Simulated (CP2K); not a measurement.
System: BeTe, space group Fm-3m (No. 225) (cell built by us, not taken from a database).

Starting cell:
```
CELL_PARAMETERS angstrom
3.79053 0.00000 0.00000
1.89527 3.28270 0.00000
1.89527 1.09423 3.09496
ATOMIC_POSITIONS crystal
Be 0.50000 0.50000 0.50000
Te 0.00000 0.00000 0.00000
```

How it was computed, with CP2K 2026.2: DFT in Gaussian orbitals with a plane-wave density, no spin polarisation; energies at scaled volumes of the given cell, shape and fractions fixed, counted from the fit's minimum, third-order Birch-Murnaghan fit. Level: PBEsol.

- k mesh: 9×9×9
- occupations: Fermi–Dirac
- smearing width: 0.05 eV
- potentials: GTH PBE with UZH TZVP basis
- density cutoff: 11560 eV
- program settings: ngrids 5, basis sets Be TZVP-MOLOPT-PBE-GTH-q4, basis sets Te TZVP-MOLOPT-PBE-GTH-q6, cutoff ry 850 Ry, rel cutoff ry 60 Ry

Predict the energy and pressure against volume. The volume takes the values 18.10, 18.49, 18.87, 19.26, 19.64, 20.03, 20.41 Å³/atom.

A third-order Birch–Murnaghan fit gives V0 = 19.27 Å³/atom, B0 = 69.9 GPa and B′ = 4.1. The energy is 17.27 meV/atom at volume 18.10 Å³/atom and 13.34 meV/atom at 20.41 Å³/atom; the lowest computed point is at volume 19.26 Å³/atom (0.00 meV/atom). The pressure falls from 4.99 GPa at volume 18.10 Å³/atom to −3.57 GPa at 20.41 Å³/atom, and changes sign near 19.27 Å³/atom.

```
volume (Å³/atom)  energy (meV/atom)  pressure (GPa)
           18.10              17.27            4.99
           18.49               7.50            3.17
           18.87               1.88            1.53
           19.26               0.00            0.06
           19.64               1.49           -1.28
           20.03               6.04           -2.48
           20.41              13.34           -3.57
```

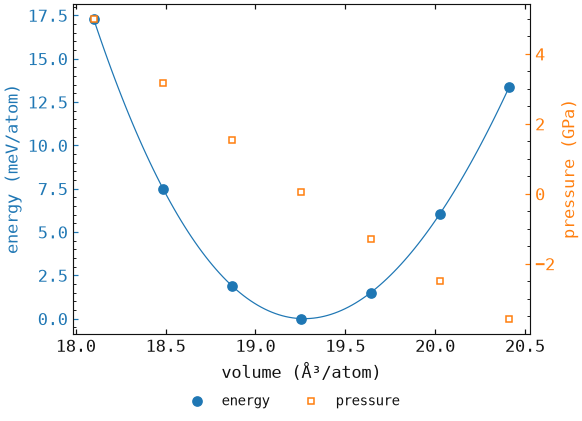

Time and hardware: the PBEsol equation of state behind this (2 atoms in its input) took 1.9 min (wall time) on one thread of Arm Neoverse V2. The host was shared with other jobs.
